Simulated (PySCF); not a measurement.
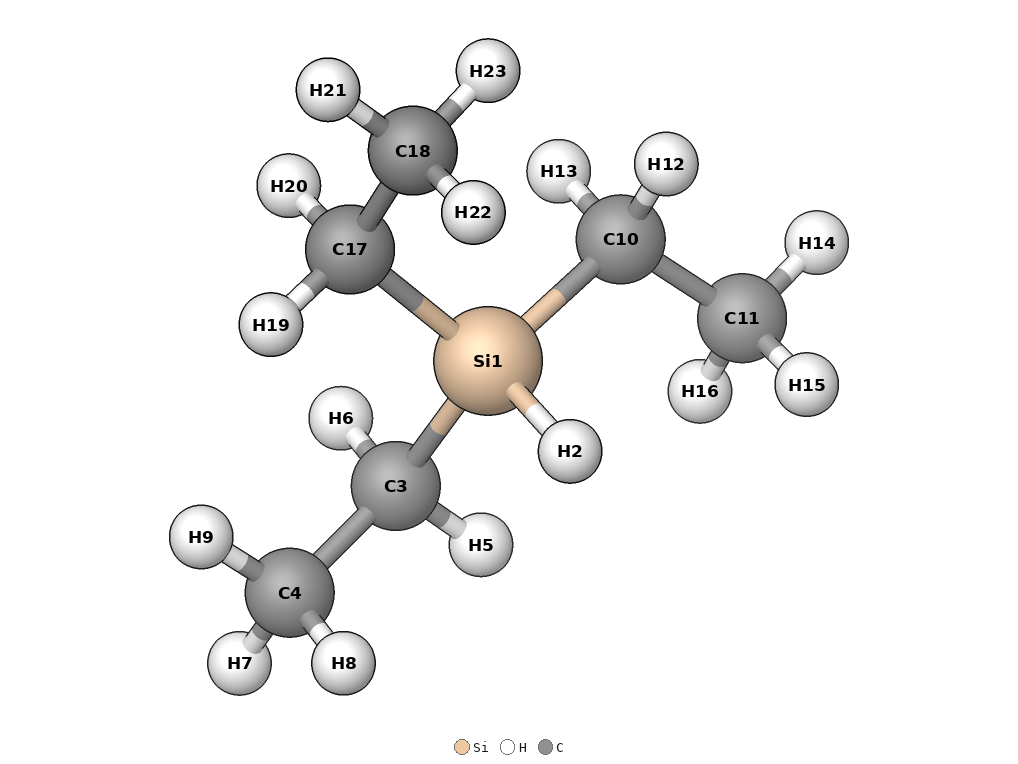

The geometry was computed by an optimisation with PBE0-D3(BJ)/def2-SVP. No frequency run is at hand to confirm it as a minimum. Properties computed with B3LYP/pcJ-1 indirect spin-spin coupling, non-relativistic, gas phase (PySCF 2.14.0). Isotopes: 13C, 1H, 29Si.

Give the spin–spin coupling constants of these pairs, with the number of bonds between them: Si1/H2, Si1/H6, Si1/C11, Si1/C18, Si1/C4, Si1/H9, Si1/H14, Si1/H8, Si1/H15.

| pair | bonds apart | J (Hz) |
| --- | --- | --- |
| Si1, H2 | 1 | −186.5 |
| Si1, H6 | 2 | 5.6 |
| Si1, C11 | 2 | 1.7 |
| Si1, C18 | 2 | 1.7 |
| Si1, C4 | 2 | 1.7 |
| Si1, H9 | 3 | −2.8 |
| Si1, H14 | 3 | −17.7 |
| Si1, H8 | 3 | −3.9 |
| Si1, H15 | 3 | −4.0 |

The B3LYP/pcJ-1 indirect spin-spin coupling run behind this (23 atoms in its input) took 72 s (wall time) on 2 threads of Intel Xeon 6975P-C, with a peak memory of 1.9 GiB. The host was shared with other jobs.
